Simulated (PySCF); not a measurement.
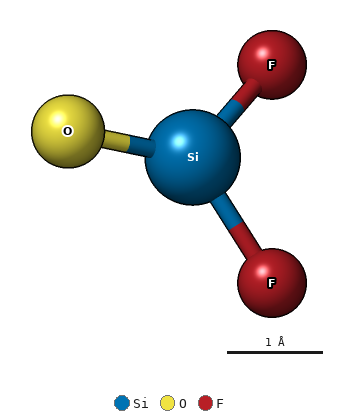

**Figure 1.** The structure as given in the input (ball-and-stick view, seen at a tilt). Bond lengths as drawn: F–Si 1.56 Å and O–Si 1.50 Å.

Frequency calculation of SiOF2

- system: SiOF2
- method: RKS PBE0-D4/def2-TZVP, density fitting (PySCF 2.14.0)

The geometry comes from this level: PBE0-D4/def2-TZVP.

**The input**
```python
import json, numpy as np
from pyscf import gto, scf, dft, mp, cc
EV, BOHR = 27.211386245988, 0.529177210903
mol = gto.M(atom="""
Si 0.554651 -0.032400 0.580794
O 1.728671 -0.711537 -0.062091
F 0.309063 1.504411 0.741151
F -0.696068 -0.703667 1.238247
""", basis="def2-tzvp", charge=0, spin=0, max_memory=8670, verbose=0)
def mean_field(mol, dm=None):
    mf = dft.RKS(mol, xc="pbe0").density_fit()
    mf.conv_tol = 1e-9; mf.grids.level = 4
    mf.kernel(dm0=dm)
    if not mf.converged: mf = mf.newton().run(mf.mo_coeff, mf.mo_occ)
    assert mf.converged
    return mf
def d4(mol):
    from pyscf.dispersion.dftd4 import DFTD4Dispersion
    real = gto.M(atom=[(mol.atom_pure_symbol(i), mol.atom_coord(i)) for i in range(4)], unit='B', charge=mol.charge, spin=None, basis='def2-svp', verbose=0)
    r = DFTD4Dispersion(real, xc="pbe0", atm=True).get_dispersion(grad=True); return r["energy"], r["gradient"]
def energy_and_gradient(mol, dm=None):
    mf = mean_field(mol, dm); e, g = d4(mol)
    return mf, (mf.e_tot + e) * EV, (mf.nuc_grad_method().kernel()[:4] + g) * EV / BOHR
out = {}
from pyscf.hessian import thermo
mf = mean_field(mol); n = mol.natm; h = mf.Hessian().kernel(); x0 = mol.atom_coords()
for i in range(n):
    for a in range(3):
        g = []
        for s in (1, -1):
            x = x0.copy(); x[i, a] += s * 0.005; g.append(d4(mol.set_geom_(x, unit='B', inplace=False))[1])
        h[i, :, a, :] += (g[0] - g[1]) / 0.01
for i in range(n): h[i, i] -= h[i].sum(0)  # translational sum rule: the analytic Hessian lacks the grid's response
w = thermo.harmonic_analysis(mol, h, imaginary_freq=False)['freq_wavenumber']; r = w[w > 0] * 1.239842e-4; T = [298.15, 498.15, 698.15, 898.15]
print("Vibrations: " + " ".join(f"{a:.2f}" for a in w) + f" cm⁻¹, zero-point energy {r.sum() / 2:.6f} eV")
A = [r.sum() / 2 + 8.617333e-5 * t * np.log(1 - np.exp(-r / 8.617333e-5 / t)).sum() for t in T]
out.update(energy=(mf.e_tot + d4(mol)[0]) * EV, converged=True, hessian=(h.transpose(0, 2, 1, 3).reshape(3 * n, -1) * EV / BOHR**2).round(5).tolist(), temperatures=T, free_energy=A)
out['s2'] = mf.spin_square()[0]; out['nelec'] = mol.nelec
print(f"Total energy {out['energy']:.6f} eV, <S^2> {out['s2']:.4f}")
json.dump(out, open("out.json", "w"), default=float)
```

Machine: 4 threads of AMD EPYC, 180 GiB of memory available, shared host.

Command:
```bash
OMP_NUM_THREADS=4 python run.py
```

**Log**
```
Vibrations: 336.39 349.43 366.89 838.47 1005.37 1345.56 cm⁻¹, zero-point energy 0.262977 eV
Total energy -15354.701171 eV, <S^2> 0.0000
```

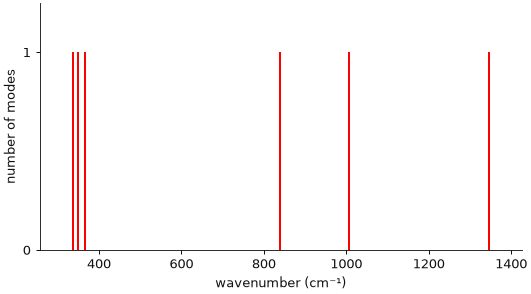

**Figure 2.** Harmonic vibrational wavenumbers from the force constants; neighbouring modes closer than 5 cm⁻¹ are counted in one stick. 6 modes from 336 to 1346 cm⁻¹, none imaginary.

**Key numbers**

- outcome: converged
- total energy: −15354.7012 eV
- wall time: 1.9 min (CPU time 5.4 min)
- peak memory: 1.7 GiB
